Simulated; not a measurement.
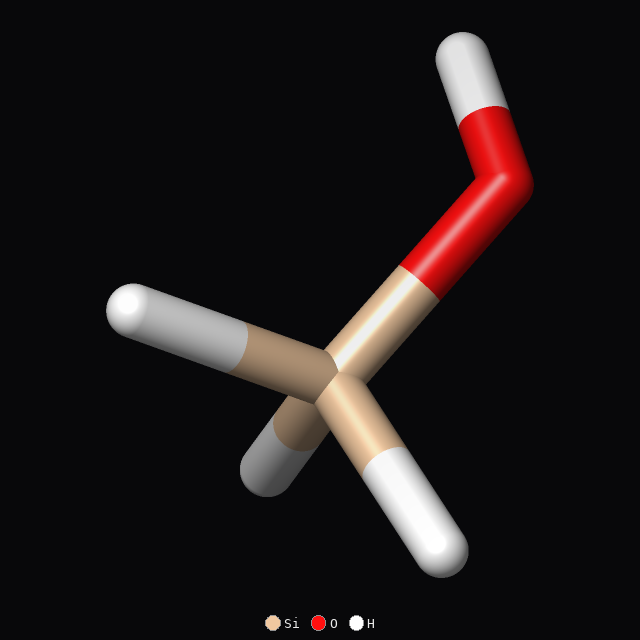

The picture comes from a calculation with the program.

Stick drawing of a structure.

Identify the structure.

The molecule is H4OSi. The point group is Cs. Coordination: 1 Si tetrahedral; 1 O bent.

Cost: the PBE0-D4/def2-TZVP relaxation behind this (6 atoms in its input) took 11 s (wall time) on 4 threads of Intel Xeon at 2.5 GHz. The host was shared with other jobs. The program was a development build.
